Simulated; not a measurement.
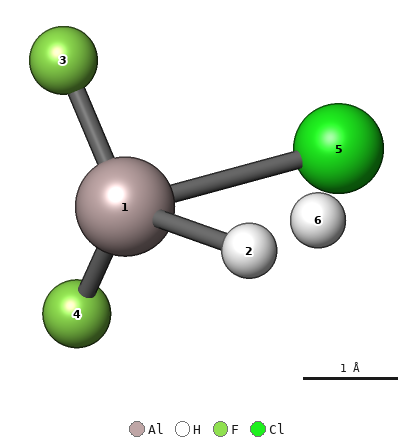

The input geometry (ball-and-stick view, seen at a tilt; atoms are numbered from 1 in the order of the input). Sticks mark near contacts.

AlH₂ClF₂: geometry relaxation

AlH₂ClF₂, computed with RKS B3LYP/def2-SVP.

The input holds or restrains some coordinates. It belongs to a series of runs on one base structure; here: pulled along the bonds that form and break, towards end B. Figures and captions count atoms from 1; the log counts them from 0 in places.

Output:
```
The last accepted step is kept in [file] (removed where the run ends without a failure and the disk answers)
Engine: dft, aarch64-unknown-linux-gnu
Functional definition: B3LYP
  parameter a0 = 0.2
  parameter ax = 0.72
  parameter ac = 0.81
  exchange = (1 - a0 - ax)*slater_x + ax*b88_x + a0*exact_x
  correlation = (1 - ac)*vwn_rpa_c + ac*lyp_c
725 factors; integrals over basis functions are off by at most 4.2e-4 eV
mean field evaluation 1: about -24575.0186 eV, gradient 5.1e1 eV
mean field evaluation 2: about -24561.6400 eV, gradient 1.0e2 eV
mean field evaluation 4: about -24579.5281 eV, gradient 2.8e0 eV
mean field evaluation 8: about -24579.5586 eV, gradient 1.2e-1 eV
mean field evaluation 16: about -24579.5586 eV, gradient 8.6e-5 eV
mean field -24579.55859378 eV, -903.2821176982 hartree, gradient 8.6e-5 eV, S^2 0.000000; 0 other end points of the search recorded, 0 dependent functions left out
the calculation of the forces begins
reference -24579.55882488 eV, -903.2821261908 hartree; 25, 25 occupied and 49, 49 virtual orbitals, 725 factors
relax step   1: F+E_penalty+E_count = -24579.55859378 eV  Δ(F+E_penalty+E_count) = +0.000e0 eV  max|allowed force component| = 3.417e0 eV/Å  E_restraint = 22.04157331 eV  max|allowed force component, restraints' pulls added| = 2.749e1 eV/Å  Δτ_max = 0.0000 Å  (25 SCF iters, accepted)
  distance Al 0 - Cl 4 = 2.5300 Å
  distance H 5 - H 1 = 0.9840 Å
  distance Al 0 - H 1 = 1.9100 Å
  distance H 5 - Cl 4 = 1.8271 Å
these checks for a lower state are left out or cut short: starts, cluster_reference, orbital_swaps, neighbouring_geometries, increment
725 factors; integrals over basis functions are off by at most 4.0e-4 eV
mean field -24580.04410398 eV, -903.2999598691 hartree, gradient 9.7e-6 eV, S^2 0.000000; 0 other end points of the search recorded, 0 dependent functions left out
the calculation of the forces begins
reference -24580.04433796 eV, -903.2999684675 hartree; 25, 25 occupied and 49, 49 virtual orbitals, 725 factors
relax step   2: F+E_penalty+E_count = -24580.04410398 eV  Δ(F+E_penalty+E_count) = -4.855e-1 eV  max|allowed force component| = 4.466e0 eV/Å  E_restraint = 8.35769975 eV  max|allowed force component, restraints' pulls added| = 1.563e1 eV/Å  Δτ_max = 0.1949 Å  (34 SCF iters, accepted)
  distance Al 0 - Cl 4 = 2.4465 Å
  distance H 5 - H 1 = 0.7940 Å
  distance Al 0 - H 1 = 2.2289 Å
  distance H 5 - Cl 4 = 2.1113 Å
these checks for a lower state are left out or cut short: starts, cluster_reference, orbital_swaps, neighbouring_geometries, increment
725 factors; integrals over basis functions are off by at most 5.1e-4 eV
mean field evaluation 32: about -24580.6912 eV, gradient 8.3e-6 eV
mean field -24580.69117544 eV, -903.3237393064 hartree, gradient 8.3e-6 eV, S^2 0.000000; 0 other end points of the search recorded, 0 dependent functions left out
the calculation of the forces begins
reference -24580.69140504 eV, -903.3237477444 hartree; 25, 25 occupied and 49, 49 virtual orbitals, 725 factors
relax step   3: F+E_penalty+E_count = -24580.69117544 eV  Δ(F+E_penalty+E_count) = -6.471e-1 eV  max|allowed force component| = 4.046e0 eV/Å  E_restraint = 1.78903567 eV  max|allowed force component, restraints' pulls added| = 8.030e0 eV/Å  Δτ_max = 0.1948 Å  (32 SCF iters, accepted)
  distance Al 0 - Cl 4 = 2.3168 Å
  distance H 5 - H 1 = 0.7028 Å
  distance Al 0 - H 1 = 2.5015 Å
  distance H 5 - Cl 4 = 2.3625 Å
these checks for a lower state are left out or cut short: starts, cluster_reference, orbital_swaps, neighbouring_geometries, increment
725 factors; integrals over basis functions are off by at most 6.0e-4 eV
mean field -24581.23881772 eV, -903.3438647892 hartree, gradient 1.5e-5 eV, S^2 0.000000; 0 other end points of the search recorded, 0 dependent functions left out
the calculation of the forces begins
reference -24581.23904817 eV, -903.3438732579 hartree; 25, 25 occupied and 49, 49 virtual orbitals, 725 factors
relax step   4: F+E_penalty+E_count = -24581.23881772 eV  Δ(F+E_penalty+E_count) = -5.476e-1 eV  max|allowed force component| = 3.258e0 eV/Å  E_restraint = 0.08022921 eV  max|allowed force component, restraints' pulls added| = 2.521e0 eV/Å  Δτ_max = 0.1943 Å  (28 SCF iters, accepted)
  distance Al 0 - Cl 4 = 2.1938 Å
  distance H 5 - H 1 = 0.6919 Å
  distance Al 0 - H 1 = 2.7213 Å
  distance H 5 - Cl 4 = 2.5309 Å
these checks for a lower state are left out or cut short: starts, cluster_reference, orbital_swaps, neighbouring_geometries, increment
725 factors; integrals over basis functions are off by at most 5.5e-4 eV
mean field -24581.37203881 eV, -903.3487605740 hartree, gradient 7.1e-6 eV, S^2 0.000000; 0 other end points of the search recorded, 0 dependent functions left out
the calculation of the forces begins
reference -24581.37226994 eV, -903.3487690678 hartree; 25, 25 occupied and 49, 49 virtual orbitals, 725 factors
relax step   5: F+E_penalty+E_count = -24581.37203881 eV  Δ(F+E_penalty+E_count) = -1.332e-1 eV  max|allowed force component| = 2.908e0 eV/Å  E_restraint = 0.08472764 eV  max|allowed force component, restraints' pulls added| = 2.048e0 eV/Å  Δτ_max = 0.1921 Å  (31 SCF iters, accepted)
  distance Al 0 - Cl 4 = 2.1786 Å
  distance H 5 - H 1 = 0.7048 Å
  distance Al 0 - H 1 = 2.7864 Å
  distance H 5 - Cl 4 = 2.5873 Å
these checks for a lower state are left out or cut short: starts, cluster_reference, orbital_swaps, neighbouring_geometries, increment
725 factors; integrals over basis functions are off by at most 5.7e-4 eV
mean field -24581.51754700 eV, -903.3541079011 hartree, gradient 1.7e-5 eV, S^2 0.000000; 0 other end points of the search recorded, 0 dependent functions left out
the calculation of the forces begins
reference -24581.51777720 eV, -903.3541163608 hartree; 25, 25 occupied and 49, 49 virtual orbitals, 725 factors
relax step   6: F+E_penalty+E_count = -24581.51754700 eV  Δ(F+E_penalty+E_count) = -1.455e-1 eV  max|allowed force component| = 1.310e0 eV/Å  E_restraint = 0.15867132 eV  max|allowed force component, restraints' pulls added| = 1.947e0 eV/Å  Δτ_max = 0.1674 Å  (27 SCF iters, accepted)
  distance Al 0 - Cl 4 = 2.1862 Å
  distance H 5 - H 1 = 0.7527 Å
  distance Al 0 - H 1 = 2.7612 Å
  distance H 5 - Cl 4 = 2.5776 Å
these checks for a lower state are left out or cut short: starts, cluster_reference, orbital_swaps, neighbouring_geometries, increment
725 factors; integrals over basis functions are off by at most 5.6e-4 eV
mean field -24581.51596694 eV, -903.3540498351 hartree, gradient 2.4e-5 eV, S^2 0.000000; 0 other end points of the search recorded, 0 dependent functions left out
the calculation of the forces begins
reference -24581.51619624 eV, -903.3540582615 hartree; 25, 25 occupied and 49, 49 virtual orbitals, 725 factors
relax step   7: F+E_penalty+E_count = -24581.51596694 eV  Δ(F+E_penalty+E_count) = +1.580e-3 eV  max|allowed force component| = 1.159e0 eV/Å  E_restraint = 0.11912857 eV  max|allowed force component, restraints' pulls added| = 9.196e-1 eV/Å  Δτ_max = 0.1947 Å  (27 SCF iters, accepted)
  distance Al 0 - Cl 4 = 2.1824 Å
  distance H 5 - H 1 = 0.7341 Å
  distance Al 0 - H 1 = 2.7542 Å
  distance H 5 - Cl 4 = 2.5824 Å
these checks for a lower state are left out or cut short: starts, cluster_reference, orbital_swaps, neighbouring_geometries, increment
725 factors; integrals over basis functions are off by at most 5.7e-4 eV
mean field evaluation 64: about -24581.5241 eV, gradient 8.6e-2 eV
mean field -24581.52412213 eV, -903.3543495328 hartree, gradient 9.0e-6 eV, S^2 0.000000; 0 other end points of the search recorded, 0 dependent functions left out
the calculation of the forces begins
reference -24581.52435276 eV, -903.3543580084 hartree; 25, 25 occupied and 49, 49 virtual orbitals, 725 factors
relax step   8: F+E_penalty+E_count = -24581.52412213 eV  Δ(F+E_penalty+E_count) = -8.155e-3 eV  max|allowed force component| = 1.734e0 eV/Å  E_restraint = 0.09375134 eV  max|allowed force component, restraints' pulls added| = 5.472e-2 eV/Å  Δτ_max = 0.0928 Å  (27 SCF iters, accepted)
```

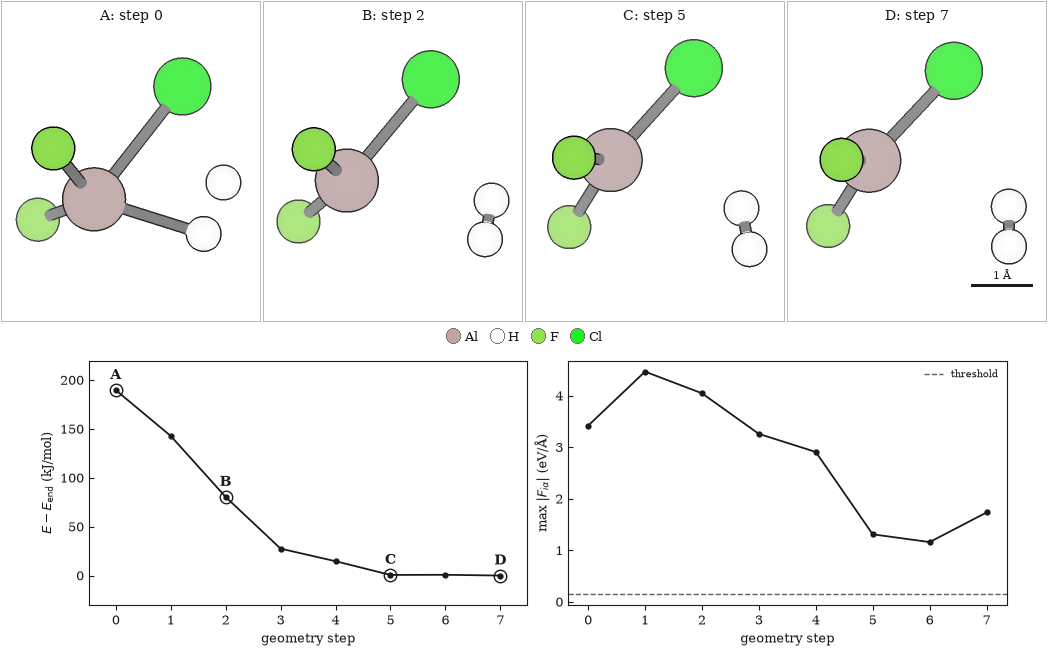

Frames of the restrained relaxation (ball-and-stick view, seen at a tilt) above the curves, on which the letters mark them (the first geometry is step 0 here and step 1 in the log).

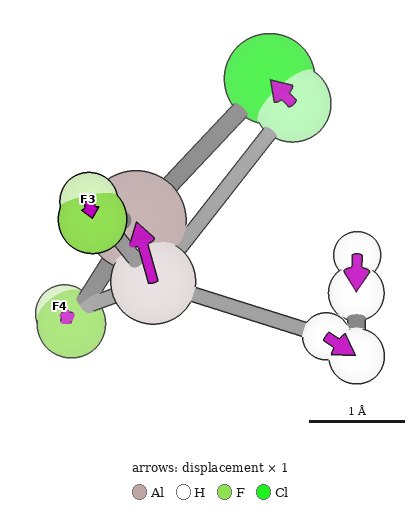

Start (faint) and end (solid) with the displacements as pink arrows, at true length (ball-and-stick view, seen at a tilt). The two geometries are laid on each other by the best rigid fit. The largest move after the best rigid fit is that of Al1, 0.71 Å. Largest moves by element: Al 0.71 Å, H 0.43 Å, Cl 0.38 Å, F 0.20 Å. Among the contacts that change: Al1–H2 1.910 → 2.753 Å, Al1–Cl5 2.530 → 2.181 Å, H2–H6 0.984 → 0.721 Å, Al1–F3 1.690 → 1.648 Å. New bonds form: H2–H6 (0.98 → 0.72 Å). Among the angles that change: F3–Al1–Cl5 97.0° → 120.0°, F4–Al1–Cl5 101.2° → 120.2°. After 7 geometry steps the energy has fallen by 189.6 kJ/mol. Largest force component: 3.4 eV/Å at the start, 1.7 eV/Å at the end. (Atoms are counted from 1 in the order of the input.)

```
  distance Al 0 - Cl 4 = 2.1806 Å
  distance H 5 - H 1 = 0.7207 Å
  distance Al 0 - H 1 = 2.7532 Å
  distance H 5 - Cl 4 = 2.5789 Å
725 factors; integrals over basis functions are off by at most 5.7e-4 eV
mean field -24581.52412213 eV, -903.3543495328 hartree, gradient 9.0e-6 eV, S^2 0.000000; 1 other end points of the search recorded, 0 dependent functions left out
the calculation of the forces begins
reference -24581.52435276 eV, -903.3543580084 hartree; 25, 25 occupied and 49, 49 virtual orbitals, 725 factors
Total energy: -24581.52435276 eV, -903.3543580084 hartree
Atom 0 at     0.023086    -0.590949    -0.375404 Å, force     0.031868    -1.317967     0.742186 eV/Å
Atom 1 at     0.012913     0.096500     2.290605 Å, force    -0.039146     1.734033     0.412198 eV/Å
Atom 2 at     1.430155     0.186023    -0.741019 Å, force     0.021052     0.000827    -0.008500 eV/Å
Atom 3 at    -1.420426     0.120693    -0.732970 Å, force    -0.014718    -0.008096    -0.005195 eV/Å
Atom 4 at     0.075378    -2.604593     0.459682 Å, force    -0.034315     1.159707    -0.740369 eV/Å
Atom 5 at     0.027993    -0.588474     2.067106 Å, force     0.035259    -1.568503    -0.400320 eV/Å
Dipole moment:    -0.001484     0.025227     0.107917 e Å
```

Trajectory as extended XYZ (Å, eV, eV/Å), 8 frames, from step=1 to step=8:
```
6
Properties=species:S:1:pos:R:3:forces:R:3 step=1 energy=-24579.55859
Al    0.0000    0.0000    0.0000    0.1361  -3.4171  -0.2337
H     0.0000    0.0000    1.9100    0.0113  -0.0740  -0.3779
F     1.4635    0.0000   -0.8450   -0.8456   0.8299   0.7755
F    -1.4635    0.0000   -0.8450    0.8427   0.7295   0.8328
Cl    0.1058   -2.3986    0.7978   -0.1254   1.4254   0.2213
H     0.0433   -0.9822    1.9502   -0.0191   0.5062  -1.2180
6
Properties=species:S:1:pos:R:3:forces:R:3 step=2 energy=-24580.04410
Al    0.0031   -0.1201   -0.1245    0.1148  -4.4662   0.2376
H     0.0014   -0.0299    2.1026   -0.0262   0.6556   0.0480
F     1.4797    0.0108   -0.8604   -0.1482   0.9900   0.3207
F    -1.4777    0.0095   -0.8585    0.2220   0.8625   0.4333
Cl    0.1064   -2.4307    0.6726   -0.1548   1.7318  -0.7064
H     0.0362   -0.8204    2.0363   -0.0077   0.2263  -0.3332
6
Properties=species:S:1:pos:R:3:forces:R:3 step=3 energy=-24580.69117
Al    0.0067   -0.2736   -0.2443    0.0296  -4.0461   0.5506
H     0.0011   -0.0130    2.2436   -0.1327   3.0489   0.5009
F     1.4890    0.0333   -0.8632    0.3017   0.9421   0.0092
F    -1.4844    0.0291   -0.8584   -0.1412   0.7777   0.1517
Cl    0.1053   -2.4487    0.5475   -0.1674   1.7553  -0.7430
H     0.0314   -0.7079    2.1429    0.1099  -2.4780  -0.4694
6
Properties=species:S:1:pos:R:3:forces:R:3 step=4 energy=-24581.23882
Al    0.0073   -0.4416   -0.3419    0.3265  -1.9040  -0.1443
H    -0.0002    0.0335    2.3376   -0.1416   3.2581   0.6091
F     1.5145    0.0836   -0.8577   -0.9454   0.2329   0.3532
F    -1.5019    0.0687   -0.8457    0.7684   0.1925   0.3463
Cl    0.1003   -2.4791    0.4661   -0.1365   1.1658  -0.5731
H     0.0292   -0.6458    2.2096    0.1285  -2.9454  -0.5913
6
Properties=species:S:1:pos:R:3:forces:R:3 step=5 energy=-24581.37204
Al    0.0289   -0.5925   -0.4477   -0.7636  -2.9076   1.7242
H    -0.0018    0.0917    2.2532   -0.0998   2.4930   0.3771
F     1.3944    0.1647   -0.7316    2.0483   1.1106  -0.5613
F    -1.3867    0.1300   -0.7086   -1.2276   0.5697  -0.3508
Cl    0.0880   -2.5711    0.4619   -0.0530   1.0202  -0.8577
H     0.0264   -0.6035    2.1409    0.0956  -2.2858  -0.3316
6
Properties=species:S:1:pos:R:3:forces:R:3 step=6 energy=-24581.51755
Al    0.0500   -0.6025   -0.3239    0.3223  -0.9519   0.2472
H    -0.0244    0.0936    2.3471    0.0049   0.5094  -0.0050
F     1.4274    0.1792   -0.8430   -0.3105  -0.3300   0.2856
F    -1.3771    0.1585   -0.6653   -0.0014  -0.1421   0.1151
Cl    0.1093   -2.6410    0.4636   -0.0304   1.3096  -0.6816
H    -0.0361   -0.5687    1.9896    0.0150  -0.3949   0.0387
6
Properties=species:S:1:pos:R:3:forces:R:3 step=7 energy=-24581.51597
Al    0.0045   -0.6216   -0.4083    0.6307  -0.8317   0.9996
H     0.0251    0.1219    2.2435   -0.0462   1.1593   0.2065
F     1.4379    0.2032   -0.6501   -0.6020  -0.3749  -0.0617
F    -1.4389    0.1214   -0.7040    0.0450  -0.0800  -0.1261
Cl    0.0668   -2.6251    0.4547   -0.0596   1.1405  -0.8476
H     0.0536   -0.5805    2.0322    0.0321  -1.0132  -0.1706
6
Properties=species:S:1:pos:R:3:forces:R:3 step=8 energy=-24581.52412
Al    0.0231   -0.5909   -0.3754    0.0319  -1.3180   0.7422
H     0.0129    0.0965    2.2906   -0.0391   1.7340   0.4122
F     1.4302    0.1860   -0.7410    0.0211   0.0008  -0.0085
F    -1.4204    0.1207   -0.7330   -0.0147  -0.0081  -0.0052
Cl    0.0754   -2.6046    0.4597   -0.0343   1.1597  -0.7404
H     0.0280   -0.5885    2.0671    0.0353  -1.5685  -0.4003
```

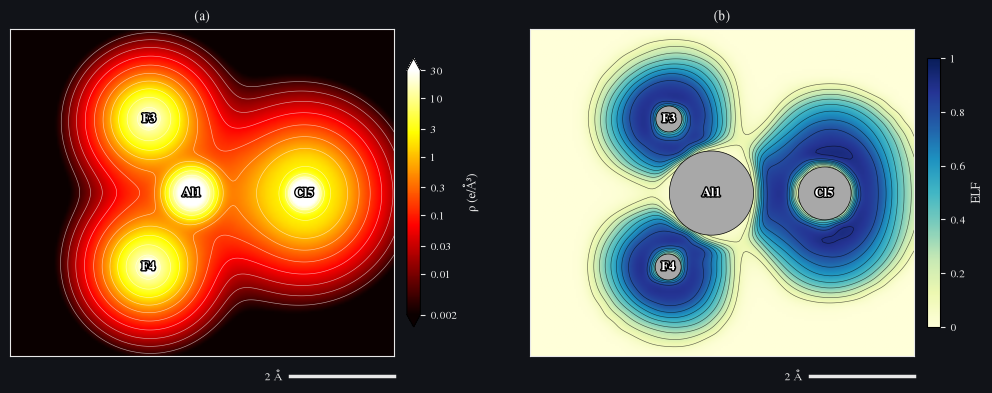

(a) electron density; (b) ELF on the plane of atoms F4, Al1 and Cl5. Grey discs, where drawn, cover atomic cores. Al–F (1.65 Å): ρ at the midpoint is about 0.84 e/Å³; the ELF peaks at about 0.85 in the valence shell of F, 0.6 Å from its nucleus, and is about 0.30 at the midpoint.

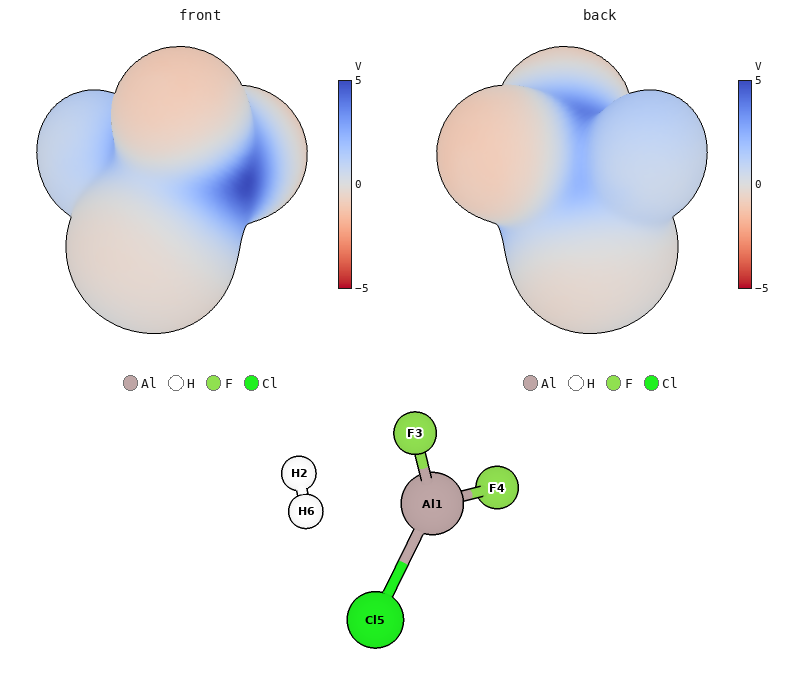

The molecular electrostatic potential painted on the density surface at 0.002 e/bohr³, seen at a tilt and from behind; the colour scale runs from red (negative) to blue (positive). The bare structure is drawn below in the same view. A positive charge is drawn to the negative regions and a negative charge to the positive ones.

The run was set up as follows.

Input file:
```yaml
crystal:
  periodic: [false, false, false]
  atoms:
    - { symbol: Al, position_ang: [0.0, 0.0, 0.0] }
    - { symbol: H, position_ang: [0.0, 0.0, 1.91] }
    - { symbol: F, position_ang: [1.4635, 0.0, -0.845] }
    - { symbol: F, position_ang: [-1.4635, 0.0, -0.845] }
    - { symbol: Cl, position_ang: [0.1058, -2.3986, 0.7978] }
    - { symbol: H, position_ang: [0.0433, -0.9822, 1.9502] }
basis:
  gaussian: { orbitals: def2-SVP }
hamiltonian:
  xc: b3lyp
relax:
  f_tol: 0.15
  max_steps: 25
  restrain:
    - { distance: [0, 4], at: 2.23, k: 30.0 }
    - { distance: [5, 1], at: 0.66, k: 30.0 }
    - { distance: [0, 1], at: 2.76, k: 30.0 }
    - { distance: [5, 4], at: 2.57, k: 30.0 }
output:
  orbitals: {}
```

Run as:
```bash
dft run input.yaml --threads 1 --pin off --max-ram 2048MiB --backend cpu --events-out ev --progress --plain --runs-dir out
```

Results in brief:

| quantity | value |
| --- | --- |
| outcome | converged under the restraints of the input |
| total energy | −24581.5244 eV |
| mean-field energy | −24581.5244 eV |
| largest force (length of the vector) at the end, held atoms and coordinates included | 1.783 eV/Å |
| hardware | 1 thread of Arm Neoverse V2, 24 GiB of memory available, shared host |
| wall time | 21 s |
| peak memory | 0.14 GiB |
